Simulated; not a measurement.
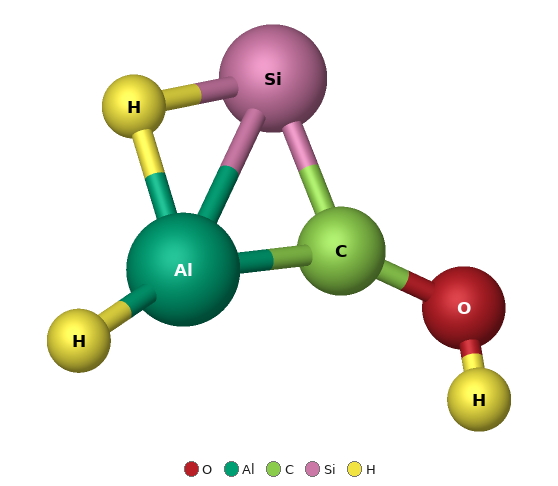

Ball-and-stick drawing of a structure.

The geometry was computed by an optimisation with PBE0-D4/def2-TZVP. No frequency run is at hand to confirm it as a minimum.

> Which formula does it have?

CH3AlOSi, 7 atoms: 1 carbon, 3 hydrogen, 1 aluminium, 1 oxygen and 1 silicon.

> Count the bonded pairs by element.

2 Al–H, 1 C–Al, 1 Si–H, 1 O–H, 1 C–Si, 1 C–O, 1 Al–Si. Sticks follow a distance rule.

> Which point group does it belong to?

Cs.

More results for the same structure follow; atom numbers are the same in all pictures, views and colours differ.

**Dipole moment**

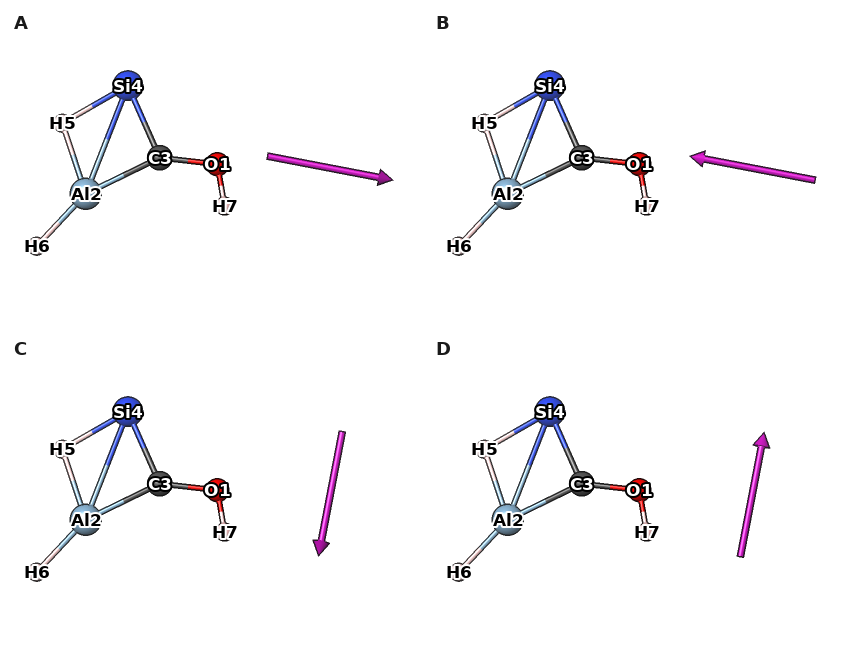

The same molecule four times, each with an arrow. No frequency run is at hand to confirm it as a minimum. Method: RKS PBE0-D4/def2-TZVP.

> Which arrow points along the dipole moment, from the negative to the positive end?

C. The dipole moment is 2.93 D; it points from the side of Si4 to the side of H6 (the outermost atoms at the two ends).

**Charges**

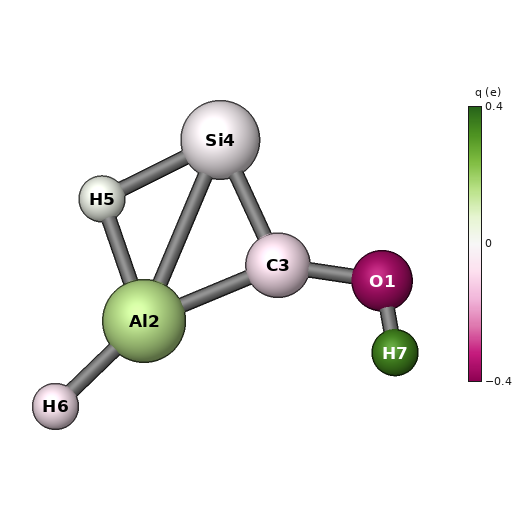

Atoms are coloured by their Mulliken charges. No frequency run is at hand to confirm it as a minimum. Level of theory: RKS PBE0-D4/def2-TZVP.

> Which atom carries the highest charge (most positive or least negative)?

H7 (0.34 e).

> And the lowest?

O1 (−0.37 e).

Give the Mulliken charges atom by atom.

```tsv
atom	value (e)
O1	−0.37
Al2	0.16
C3	−0.07
Si4	−0.02
H5	0.02
H6	−0.06
H7	0.34
```

**Electronic properties**

No frequency run is at hand to confirm it as a minimum. Properties computed with RKS PBE0-D4/def2-TZVPP.

> What is the HOMO energy (Kohn–Sham orbital)?

−6.12 eV.

> Estimate the HOMO–LUMO gap.

4.84 eV.

> Give the dispersion correction at this level.

−13.3 kJ/mol.

Mulliken values depend strongly on the basis set and can even reverse the polarity of a bond.

Wall time of the runs with 7 atoms in the input: PBE0-D4/def2-TZVPP, 3 s; PBE0-D4/def2-TZVP, 20 s. They ran on 2 threads of Arm Neoverse V1. Launch command: `dft run in.yaml --threads 2 --pin off --events-out ev --progress --plain --max-ram 4352MiB`. Each time covers all that its run computed. The hosts were shared, so the times are rough. The program was a development build.
